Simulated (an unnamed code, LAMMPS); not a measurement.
# How settings change the result for glassy 71SiO2-29BaO (mol %) (65 atoms), part 2 of 4

Aim: see how far forces, energy, pressure and gap of glassy 71SiO2-29BaO (mol %) (65 atoms) move when the settings change, and what each change costs. A setting counts as converged where the r.m.s. difference of forces stays under 1 % of the r.m.s. force.

unnamed code; Kohn-Sham DFT, PBE, PAW (set soft_2), plane waves.

The cell: 17 Si, 7 Ba and 41 O. The quench rate of 100 K/ps far exceeds what a furnace or splat quench reaches. The starting topology of bonds comes from the classical model. The Brillouin zone is sampled at Γ only, in a cell whose shortest periodic width is 10 Å. No spin–orbit coupling is included.

So far. Step 4 (Cutoff 300 eV): Forces differ from the reference by 22 meV/Å r.m.s., 1.6 % of their size, over a tolerance of 1 %; the energy by +300 meV/atom, the pressure by +0.023 GPa and the gap by -0.030 eV. The setting is coarser than the default on purpose.

## (5) Charge -1 (smearing 0.025 eV, spin polarised)

One electron is added with the atoms held, which probes the frontier levels; spin is allowed. Besides, the occupations change to fermi-dirac smearing of 0.025 eV.

input.yaml

```yaml
crystal:
  lattice:
    - [10.03371, 0.0, 0.0]
    - [0.0, 10.03371, 0.0]
    - [0.0, 0.0, 10.03371]
  atoms:
    [... the 65 atom lines of step 3 ...]
total_charge: -1
kpoints:
  mp_grid: { grid: [1, 1, 1] }
hamiltonian:
  xc: pbe
scf:
  occupations: { method: fermi_dirac, width: 0.025 }
  lower_state_search: "off"
output:
  forces: true
  stress: true
  populations: true
  dos:
    method: { smearing: { sigma: 0.15 } }
    de: 0.1
    projected: { site_lists: { Ba: [Ba], O: [O], Si: [Si] } }
  eigenvalues: true
  write_density: true
  write_potential: true
  volumetric_format: npy
magnetization:
  spin_polarized: true
```

Launch:

```bash
$ dft run input.yaml --threads 4 --pin off --max-ram 8192MiB --backend cpu --events-out ev --progress --plain --runs-dir out
```

Numbers of over 12 decimals in the logs are rounded to 6 here.

Output:

```text
[...]
Crystal: 65 atoms, lattice volume = 1010.147 Å³
Basis set: ecut = 420 eV, 19837 PW (Γ), exchange–correlation on 144×144×144 points (8 copies of the dense FFT grid, shifted against one another)
Bands: 258, of which v1, the nominal top of the filled ones, is band 193 counted from 1 (192 counted from 0)
Symmetry: 1 space group operations
[...]
k-points: 1
[...]
SCF iter   1: F=—  HF=-75826.717272 eV  |F-HF|=—  |Δ(HF+E_count)|=         —  Δρ=3.94e-2 (↑3.94e-2 ↓3.94e-2)  dr2=1.19e2  dr2_m=0.00e0  M=0.000 μB ∫|m|=0.000 μB  β_m=0.30  ethr=3.10e-3  ⟨swp⟩=9.0  Hψ=1535  notcnv=0  defer=47
[...]
spin=Collinear: Kerker preconditioning applied to the charge; magnetization (m = ρ↑ − ρ↓) channel mixes plain (no charge-response kernel on spin).
SCF iter   2: F=—  HF=-75812.971757 eV  |F-HF|=—  |Δ(HF+E_count)|=    1.37e1  Δρ=2.54e-2 (↑2.54e-2 ↓2.54e-2)  dr2=7.90e1  dr2_m=0.00e0  M=0.000 μB ∫|m|=0.000 μB  β_m=0.55  ethr=3.10e-3  ⟨swp⟩=2.0  Hψ=483  notcnv=0  defer=55
[...]
spin=Collinear: Resta preconditioning applied to the charge; magnetization (m = ρ↑ − ρ↓) channel mixes plain (no charge-response kernel on spin).
SCF iter   3: F=—  HF=-75791.836802 eV  |F-HF|=—  |Δ(HF+E_count)|=    2.11e1  Δρ=9.58e-3 (↑9.58e-3 ↓9.58e-3)  dr2=1.60e1  dr2_m=0.00e0  M=0.000 μB ∫|m|=0.000 μB  β_m=0.70  ethr=3.10e-3  ⟨swp⟩=7.0  Hψ=744  notcnv=0  defer=57
SCF iter   4: F=—  HF=-75786.882541 eV  |F-HF|=—  |Δ(HF+E_count)|=    4.95e0  Δρ=4.86e-3 (↑4.86e-3 ↓4.86e-3)  dr2=1.41e0  dr2_m=0.00e0  M=0.000 μB ∫|m|=0.000 μB  β_m=0.81  ethr=3.10e-3  ⟨swp⟩=5.0  Hψ=470  notcnv=0  defer=57
[...]
SCF iter  16: F=—  HF=-75786.671871 eV  |F-HF|=—  |Δ(HF+E_count)|=   5.30e-7  Δρ=2.61e-6 (↑2.61e-6 ↓2.61e-6)  dr2=2.49e-7  dr2_m=0.00e0  M=0.000 μB ∫|m|=0.000 μB  β_m=0.75  ethr=1.43e-10  ⟨swp⟩=3.0  Hψ=388  notcnv=0  defer=61
SCF iter  17: F=-75786.671871 eV  HF=-75786.671871 eV  |F-HF|=6.82e-9  |Δ(HF+E_count)|=   1.22e-9  Δρ=6.80e-7 (↑6.80e-7 ↓6.80e-7)  dr2=2.84e-8  dr2_m=0.00e0  M=0.000 μB ∫|m|=0.000 μB  ethr=2.60e-11  ⟨swp⟩=23.0  Hψ=2620  notcnv=0
SCF 1 converged in 17 iterations: F = -75786.671871 eV  dr2 = 2.84e-8
[...]
SCF converged after 17 iterations
Magnetization: 0.0000 μB (192.5000 up, 192.5000 down)
Absolute magnetization: 0.0000 μB (∫|ρ↑−ρ↓|)
[...]
Per-site moments (μB) at R_I (Å): [(0.0, 0.647638), (0.0, 0.633936), (0.0, 0.639992), (0.0, 0.658731), (0.0, 0.634475), (0.0, 0.643590), (0.0, 0.641538), (0.0, 0.619153), [...]
Free energy (F): -75786.671871 eV
[...]
Internal energy: -75786.637214 eV  (E = F + TS)
E sigma→0 (E₀):  -75786.654543 eV
Entropy (-TS):   -0.034657 eV (-0.533 meV/atom)
Fermi energy:    8.374512 eV
[...]
Σ components = -75786.671871   (vs F -75786.671871, Δ=0.00e0)
--- Forces (eV/Å), atoms counted from 1 ---
  atom   1  Si     0.55056357     2.92374818     1.71176858
  atom   2  Si     0.91663163     0.27315972     5.02717179
  atom   3  Si     0.37356842    -0.03299506    -2.04073198
  atom   4  Si    -0.83515209     0.73117644     0.25325278
[...]
atom  65  O      1.08387626     1.00163720     0.92234636
  max |Σ_I F_I| component: 9.13e-5 eV/Å
--- Stress (GPa, compression-positive) ---
        5.809584       1.051379       0.977239
        1.051377       5.958919       0.156066
        0.977241       0.156066       3.664053
  P = ⅓ Tr σ = 5.1442 GPa (51.442 kbar)
--- Band table (eV) ---
[...]
--- Löwdin populations: 65 sites ---
  site symbol       q [e]    m [muB]
     0     Si      2.2412     0.0000
     1     Si      2.3114     0.0000
     2     Si      2.2520     0.0000
[...]
64      O      7.0241     0.0000
  spilling = 0.014398 (of n_electrons = 385.000000)
```

Wall time 11 s (4 threads of Intel Xeon 6975P-C (Granite Rapids), shared host); peak memory 1.7 GiB; 38 s of CPU time.

The program notes that spin was on with no starting moments.

Keys that differ from the reference: magnetization.spin_polarized = true, scf.lower_state_search = "off", scf.occupations.width = 0.025 and total_charge = -1.

Forces differ from the reference by 54 meV/Å r.m.s., 4.0 % of their size. It took 1.6 times the reference's time (shared host, so rough). The charged cell sits on a uniform background, and 2 levels, counted over both spins, are partly filled, with a moment of 0.00 μB; smearing, self-interaction or a start without moments can each leave the charge so.

The run gave:

* free energy: -75786.6719 eV
* free energy per atom: -1165.9488 eV/atom
* SCF cycles: 17
* pressure: 5.144 GPa
* r.m.s. force component: 1.322 eV/Å
* longest force: 5.117 eV/Å
* Fermi energy: 8.375 eV
* levels partly filled by over 2 per cent: 2
* spilling of the projection: 0.0144

Length of the force by element and coordination:

```csv
element,coordination,atoms,mean length of the force (eV/Å),spread,least,most
Ba,all,7,0.844,0.342,0.378,1.57
Ba,6,1,0.920,0,0.920,0.920
Ba,7,1,0.852,0,0.852,0.852
Ba,8,3,0.561,0.132,0.378,0.681
Ba,9,1,1.57,0,1.57,1.57
Ba,11,1,0.892,0,0.892,0.892
O,all,41,2.02,1.05,0.185,4.36
O,2,9,2.42,1.11,1.06,4.36
O,3,22,1.83,1.04,0.308,4.31
O,4,9,2.15,0.929,0.185,3.48
O,5,1,1.38,0,1.38,1.38
Si,all,17,2.43,1.13,1.14,5.12
```

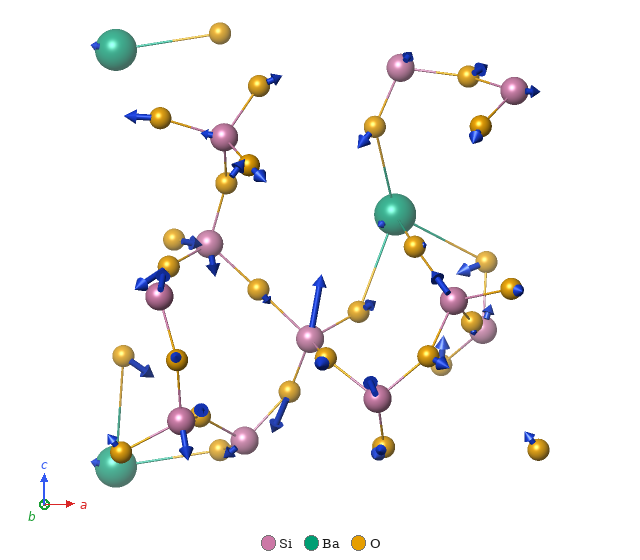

Forces as arrows; the longest in the cell is 5.12 eV/Å. Drawn is a slice 5 Å thick, seen along the normal of the ac plane. Bonds to atoms that aren't drawn are left out.

Löwdin charges by element and coordination (they lack the spilled electrons, 0.085 e an atom on average):

```csv
element,coordination,atoms,mean charge (e),spread,least,most
Ba,all,7,1.75,0.0257,1.71,1.80
Ba,6,1,1.75,0,1.75,1.75
Ba,7,1,1.74,0,1.74,1.74
Ba,8,3,1.74,0.0249,1.71,1.77
Ba,9,1,1.75,0,1.75,1.75
Ba,11,1,1.80,0,1.80,1.80
O,all,41,-0.889,0.092,-1.05,-0.800
O,2,9,-0.829,0.0555,-0.986,-0.804
O,3,22,-0.874,0.0784,-1.03,-0.800
O,4,9,-0.967,0.0883,-1.05,-0.837
O,5,1,-1.04,0,-1.04,-1.04
Si,all,17,1.69,0.0525,1.59,1.77
```

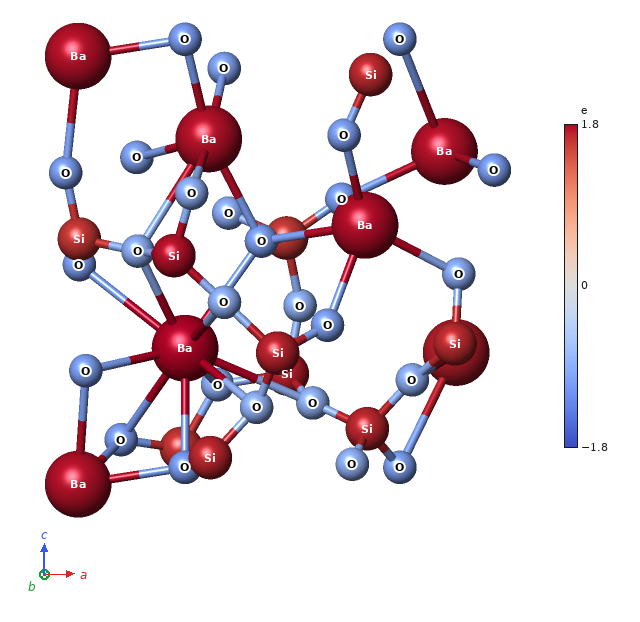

Atoms coloured by Löwdin charge. Drawn is a slice 6 Å thick, seen along the normal of the ac plane.

States in the cell by windows of 1 eV, zero at the Fermi level; the larger projections on atomic orbitals stand beside the total:

```csv
from (eV),to (eV),total up,total down,O p,Si p,Ba p
-18,-17,0.0,0.0,0.0,0.0,0.0
-17,-16,0.1,0.1,0.0,0.0,0.1
-16,-15,8.6,8.6,0.4,0.1,16.5
-15,-14,12.2,12.2,1.8,0.2,21.7
-14,-13,3.8,3.8,4.0,0.3,1.6
-13,-12,5.3,5.3,7.3,0.9,0.1
-12,-11,4.9,4.9,7.1,1.3,0.1
-11,-10,10.9,10.9,16.6,4.1,0.1
-10,-9,2.5,2.5,3.9,0.9,0.0
-9,-8,13.4,13.4,22.1,2.4,0.1
-8,-7,20.3,20.3,35.3,2.3,0.3
-7,-6,21.1,21.1,38.3,1.4,0.3
-6,-5,20.0,20.0,37.1,0.9,0.3
-5,-4,17.2,17.2,32.1,0.8,0.2
-4,-3,3.7,3.7,7.0,0.2,0.0
-3,-1,0.0,0.0,0.0,0.0,0.0
-1,0,0.6,0.6,0.0,0.0,0.0
0,1,3.6,3.6,0.2,0.3,0.0
1,2,10.2,10.2,0.8,2.1,0.0
2,3,15.7,15.7,1.5,4.1,0.0
3,4,13.9,13.9,1.7,5.7,0.0
```

Between -26 and -18 eV lie 82 more states.

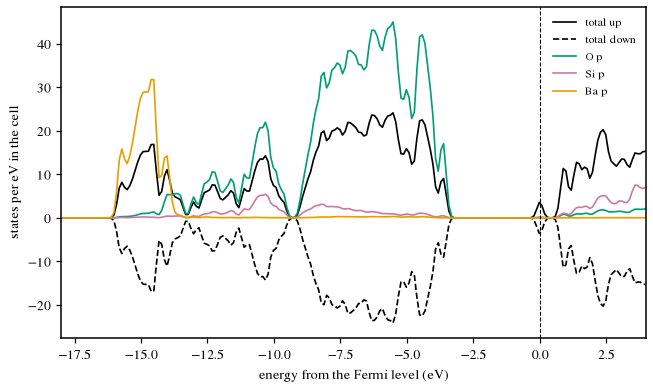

Total and projected density of states, with the broadening of the input. Down spins are drawn downwards.

The levels nearest the highest filled one (over half full), pooled over k-points and spins:

| level less the highest filled one (eV) | occupation |
| --- | --- |
| -0.145 | 1 |
| -0.145 | 1 |
| -0.0258 | 1 |
| -0.0258 | 1 |
| 0 | 1 |
| 0 | 1 |
| 3.60 | 0.5 |
| 3.60 | 0.5 |
| 4.43 | 0 |
| 4.43 | 0 |
| 4.51 | 0 |
| 4.51 | 0 |

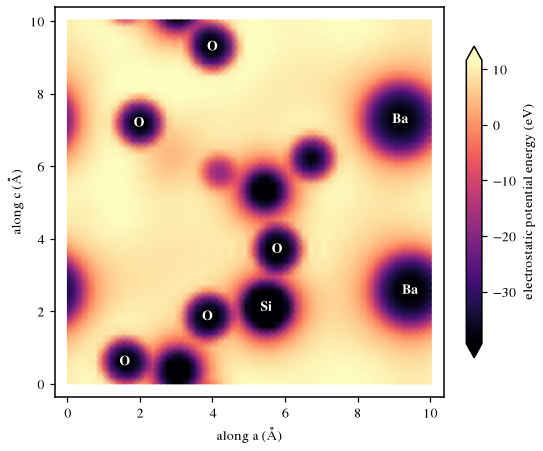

Electrostatic potential energy in the ac plane at fractional y = 0.717, with atoms of Si and Ba and O within 0.2 Å of it. With pseudopotentials it is smooth inside the atoms' cores, unlike the true potential.

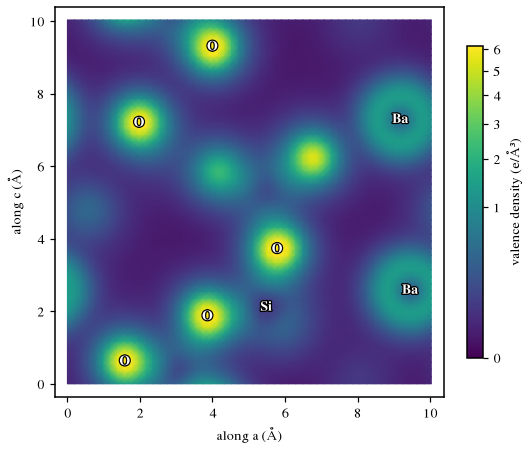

Valence density in the ac plane at fractional y = 0.717, with atoms of Si and Ba and O within 0.2 Å of it. It is the smooth field of the valence electrons, not physical close to the nuclei. The colour scale is stretched toward low values.

## (6) Spin polarised

Spin is switched on, but no starting moments are typed.

input.yaml, the sections that differ from step 5:

```yaml
scf:
  occupations: { method: fermi_dirac, width: 0.05 }
  lower_state_search: "off"
output:
  forces: true
  stress: true
  populations: true
  dos:
    method: { smearing: { sigma: 0.08 } }
    de: 0.1
    projected: { site_lists: { Ba: [Ba], O: [O], Si: [Si] } }
  eigenvalues: true
# crystal, kpoints, hamiltonian, magnetization: as in step 5
# total_charge: removed
```

Output:

```text
[...]
Crystal: 65 atoms, lattice volume = 1010.147 Å³
Basis set: ecut = 420 eV, 19837 PW (Γ), exchange–correlation on 144×144×144 points (8 copies of the dense FFT grid, shifted against one another)
Bands: 257, of which v1, the nominal top of the filled ones, is band 192 counted from 1 (191 counted from 0)
Symmetry: 1 space group operations
[...]
k-points: 1
[...]
SCF iter   1: F=—  HF=-75833.728380 eV  |F-HF|=—  |Δ(HF+E_count)|=         —  Δρ=4.15e-2 (↑4.15e-2 ↓4.15e-2)  dr2=1.14e2  dr2_m=0.00e0  M=0.000 μB ∫|m|=0.000 μB  β_m=0.30  ethr=3.10e-3  ⟨swp⟩=8.0  Hψ=1419  notcnv=0  defer=52
[...]
SCF iter   3: F=—  HF=-75797.462751 eV  |F-HF|=—  |Δ(HF+E_count)|=    1.51e1  Δρ=8.49e-3 (↑8.49e-3 ↓8.49e-3)  dr2=8.44e0  dr2_m=0.00e0  M=0.000 μB ∫|m|=0.000 μB  β_m=0.61  ethr=3.10e-3  ⟨swp⟩=5.0  Hψ=722  notcnv=0  defer=56
[...]
SCF iter  14: F=—  HF=-75795.043093 eV  |F-HF|=—  |Δ(HF+E_count)|=   4.46e-7  Δρ=1.58e-6 (↑1.58e-6 ↓1.58e-6)  dr2=1.15e-7  dr2_m=0.00e0  M=0.000 μB ∫|m|=0.000 μB  β_m=0.86  ethr=1.49e-10  ⟨swp⟩=2.0  Hψ=351  notcnv=0  defer=60
SCF iter  15: F=-75795.043093 eV  HF=-75795.043093 eV  |F-HF|=4.31e-8  |Δ(HF+E_count)|=   8.01e-8  Δρ=1.49e-6 (↑1.49e-6 ↓1.49e-6)  dr2=7.45e-8  dr2_m=0.00e0  M=0.000 μB ∫|m|=0.000 μB  ethr=2.60e-11  ⟨swp⟩=21.0  Hψ=1863  notcnv=0
SCF 1 converged in 15 iterations: F = -75795.043093 eV  dr2 = 7.45e-8
[...]
SCF converged after 15 iterations
Magnetization: 0.0000 μB (192.0000 up, 192.0000 down)
Absolute magnetization: 0.0000 μB (∫|ρ↑−ρ↓|)
[...]
Per-site moments (μB) at R_I (Å): [(0.0, 0.647638), (0.0, 0.633936), (0.0, 0.639992), (0.0, 0.658731), (0.0, 0.634475), (0.0, 0.643590), (0.0, 0.641538), (0.0, 0.619153), [...]
Free energy (F): -75795.043093 eV
[...]
Internal energy: -75795.043093 eV  (E = F + TS)
E sigma→0 (E₀):  -75795.043093 eV
Fermi energy:    6.652152 eV
[...]
Σ components = -75795.043093   (vs F -75795.043093, Δ=0.00e0)
--- Forces (eV/Å), atoms counted from 1 ---
  atom   1  Si     0.63718165     3.06495443     1.76298662
  atom   2  Si     0.90622616     0.28220633     5.04107788
  atom   3  Si     0.32809686    -0.06924506    -2.12487197
  atom   4  Si    -0.77470140     0.61712556     0.20299911
[...]
atom  65  O      1.07630555     1.00028686     0.90093516
  max |Σ_I F_I| component: 5.00e-5 eV/Å
--- Stress (GPa, compression-positive) ---
        5.710192       1.056468       1.024248
        1.056466       5.796083       0.197382
        1.024249       0.197382       3.492089
  P = ⅓ Tr σ = 4.9995 GPa (49.995 kbar)
--- Band table (eV) ---
[...]
--- Löwdin populations: 65 sites ---
  site symbol       q [e]    m [muB]
     0     Si      2.2316     0.0000
     1     Si      2.3025     0.0000
     2     Si      2.2443     0.0000
[...]
64      O      7.0212     0.0000
  spilling = 0.014213 (of n_electrons = 384.000000)
```

Run time: 8.4 s. Hardware: 4 threads; peak memory 1.7 GiB.

Keys that differ from the reference: magnetization.spin_polarized = true and scf.lower_state_search = "off".

Forces differ from the reference by 0.025 meV/Å r.m.s., 0.0018 % of their size. The run ended on the unpolarised solution; from a start without moments that doesn't show that none is preferred.

The run gave:

| Quantity | Value |
| --- | --- |
| free energy | -75795.0431 eV |
| free energy per atom | -1166.0776 eV/atom |
| SCF cycles | 15 |
| pressure | 4.999 GPa |
| r.m.s. force component | 1.34 eV/Å |
| longest force | 5.13 eV/Å |
| Fermi energy | 6.652 eV |
| gap (highest filled to lowest empty level) | 3.581 eV |
| spilling of the projection | 0.01421 |

Length of the force by element and coordination:

| element | coordination | atoms | mean length of the force (eV/Å) | spread | least | most |
| --- | --- | --- | --- | --- | --- | --- |
| Ba | all | 7 | 0.878 | 0.344 | 0.397 | 1.59 |
| Ba | 6 | 1 | 0.967 | 0 | 0.967 | 0.967 |
| Ba | 7 | 1 | 0.840 | 0 | 0.840 | 0.840 |
| Ba | 8 | 3 | 0.595 | 0.144 | 0.397 | 0.735 |
| Ba | 9 | 1 | 1.59 | 0 | 1.59 | 1.59 |
| Ba | 11 | 1 | 0.965 | 0 | 0.965 | 0.965 |
| O | all | 41 | 2.04 | 1.06 | 0.223 | 4.44 |
| O | 2 | 9 | 2.45 | 1.14 | 1.05 | 4.44 |
| O | 3 | 22 | 1.85 | 1.04 | 0.344 | 4.34 |
| O | 4 | 9 | 2.16 | 0.935 | 0.223 | 3.54 |
| O | 5 | 1 | 1.41 | 0 | 1.41 | 1.41 |
| Si | all | 17 | 2.47 | 1.17 | 1.01 | 5.13 |

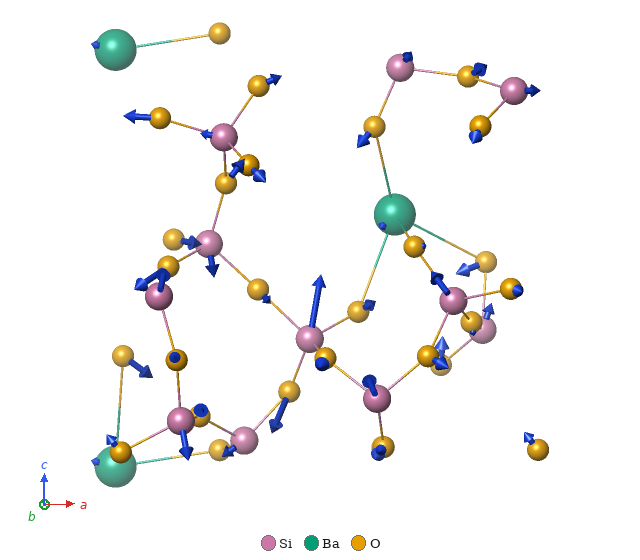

Forces as arrows; the longest in the cell is 5.13 eV/Å. Drawn is a slice 5 Å thick, seen along the normal of the ac plane. Bonds to atoms that aren't drawn are left out.

Löwdin charges by element and coordination (they lack the spilled electrons, 0.084 e an atom on average):

```
element  coordination  atoms  mean charge (e)  spread   least    most
     Ba           all      7             1.84   0.013    1.81    1.85
     Ba             6      1             1.83       0    1.83    1.83
     Ba             7      1             1.81       0    1.81    1.81
     Ba             8      3             1.84  0.0017    1.84    1.84
     Ba             9      1             1.84       0    1.84    1.84
     Ba            11      1             1.85       0    1.85    1.85
      O           all     41           -0.885   0.092   -1.04  -0.795
      O             2      9           -0.826  0.0558  -0.983  -0.801
      O             3     22           -0.871  0.0784   -1.03  -0.795
      O             4      9           -0.964  0.0883   -1.04  -0.833
      O             5      1            -1.03       0   -1.03   -1.03
     Si           all     17             1.70  0.0537    1.60    1.78
```

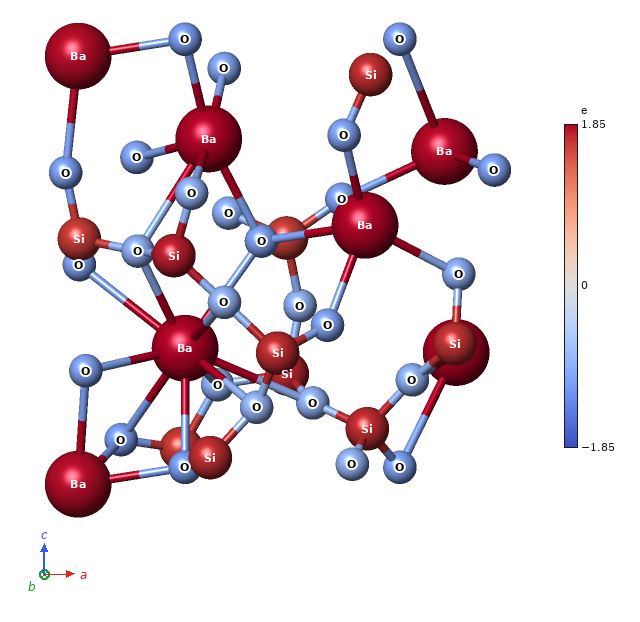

Atoms coloured by Löwdin charge. Drawn is a slice 6 Å thick, seen along the normal of the ac plane.

States in the cell by windows of 1 eV, zero at the Fermi level; the larger projections on atomic orbitals stand beside the total:

```
from (eV)  to (eV)  total up  total down   O p  Si p  Ba p
      -14      -13      10.1        10.1   0.6   0.1  19.2
      -13      -12       9.9         9.9   2.3   0.2  16.3
      -12      -11       2.9         2.9   3.7   0.3   0.3
      -11      -10       5.8         5.8   8.1   1.1   0.1
      -10       -9       5.0         5.0   7.3   1.4   0.1
       -9       -8      11.1        11.1  17.0   4.2   0.1
       -8       -7       2.1         2.1   3.2   0.7   0.0
       -7       -6      16.0        16.0  26.6   2.6   0.1
       -6       -5      20.4        20.4  35.8   2.1   0.3
       -5       -4      21.2        21.2  38.7   1.3   0.3
       -4       -3      19.1        19.1  35.5   0.8   0.2
       -3       -2      15.3        15.3  28.8   0.7   0.2
       -2       -1       3.0         3.0   5.6   0.2   0.0
       -1        1       0.0         0.0   0.0   0.0   0.0
        1        2       1.0         1.0   0.0   0.0   0.0
        2        3       4.2         4.2   0.3   0.4   0.0
        3        4      11.5        11.5   0.9   2.4   0.0
        4        5      15.7        15.7   1.6   4.2   0.0
```

The curve was stored every 0.10 eV, coarse against its broadening of 0.08 eV, so these counts are rough.

Between -26 and -14 eV lie 86 more states.

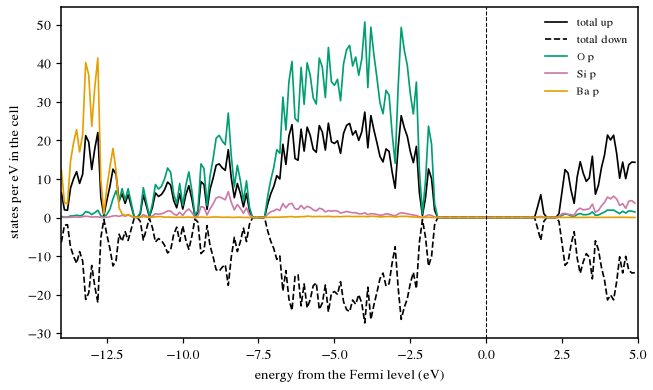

Total and projected density of states, with the broadening of the input. Down spins are drawn downwards.

The levels nearest the highest filled one (over half full), pooled over k-points and spins:

```csv
level less the highest filled one (eV),occupation
-0.141,1
-0.141,1
-0.0699,1
-0.0699,1
0,1
0,1
3.58,0
3.58,0
4.32,0
4.32,0
4.43,0
4.43,0
```

(Part 2 of 4 ends here.)

[Logs are printed without paths, hosts, clocks, repeated set-up lines and the standing remarks that a program may print on its own settings, such as how far it seeks lower states.]

[Hosts, paths, dates, database ids (printed as entryN), source tags and the programs' standing remarks are cut or masked in the printed files.]
